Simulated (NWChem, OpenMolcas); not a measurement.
**Predicting a hybrid from its neighbours: C2H3AlF2**

The species is C2H3AlF2 (8 atoms), meant as a singlet with charge 0. SMILES: `C=[CH][Al]([F])[F]`. The coordinates come from a PBE0-D4/def2-TZVP relaxation.

The dipole moment y, in D, basis def2-SVP; a is the functional's share of exact exchange. Programs: NWChem 7.3.0, OpenMolcas 26.06.

| functional | program | a | y (D) |
| --- | --- | --- | --- |
| TPSS | OpenMolcas | 0 | 2.15 |
| revPBE | OpenMolcas | 0 | 2.16 |
| B3LYP | OpenMolcas | 0.2 | 2.27 |
| PBE0 | NWChem | 0.25 | ? |
| BHLYP | OpenMolcas | 0.5 | 2.40 |

Problem. Fit y = c + s·a to the known rows and predict PBE0.

Solution. 
1. Means of the 4 rows: a = 0.1750, y = 2.245.
2. Σ(Δa)² = 0.1675, Σ(Δa·Δy) = 0.0825, so the slope is 0.0825/0.1675 = 0.49254.
3. Intercept: 2.245 − (0.49254) × 0.1750 = 2.159. The largest residual of the fit is 0.012.
4. PBE0: 2.159 + (0.49254) × 0.25 = 2.28 D.

The run gave 2.32 D, so the prediction is off by -0.04 D, more than the largest residual. More exact exchange makes the molecule more polar here. The rows mix families of semi-local functionals, which the line can't see.

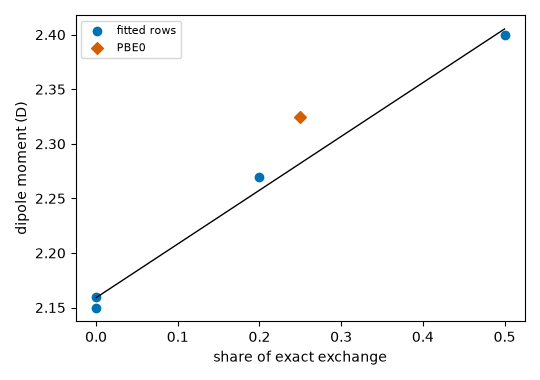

The fitted line, with the withheld row.

Wall time of the runs with 8 atoms in the input: NWChem, 23 s on one thread of Intel Xeon 6975P-C (Granite Rapids). Each time covers all that its run computed. The hosts were shared, so the times are rough.
